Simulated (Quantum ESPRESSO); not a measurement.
# Which axis? Three views of GaAs

GaAs, hexagonal, space group P6₃mc (No. 186); a = 3.986 Å and c = 6.571 Å. The picture shows the structure after relaxing cell and atoms with PBEsol in Quantum ESPRESSO.

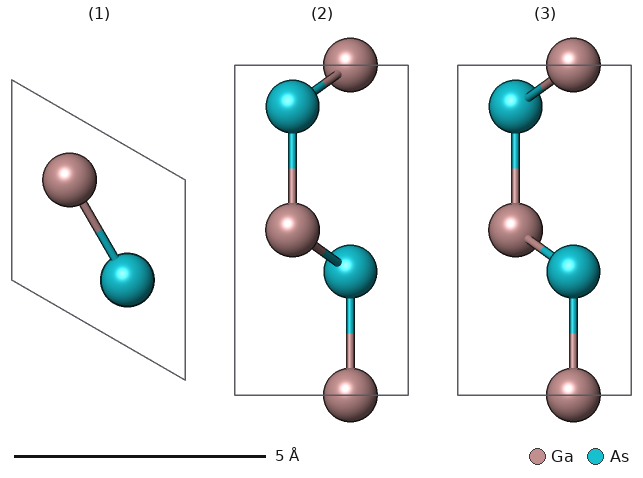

## Exercises

1. Which panel looks down c?

## Answers

1. Panel (1). Down c the outline of a hexagonal cell is a rhombus with angles of 60° and 120°, 3.99 Å on a side. The other two show rectangles of 3.45 by 6.57 Å, since a and b make an angle of 120° and so one of them is seen foreshortened.

Atoms that lie behind one another merge in such a view: the 5 balls drawn show at 5 places down a, 5 places down b and 2 places down c.

Measured cost: 3.2 min on 4 MPI ranks of Intel Xeon at 2.70GHz, shared host (Quantum ESPRESSO's pw.x, cell relaxation, PBEsol, GaAs, 4 atoms, k-mesh 9×9×6, cutoff 45 Ry).

[This study's Quantum ESPRESSO runs used version 7.5.]
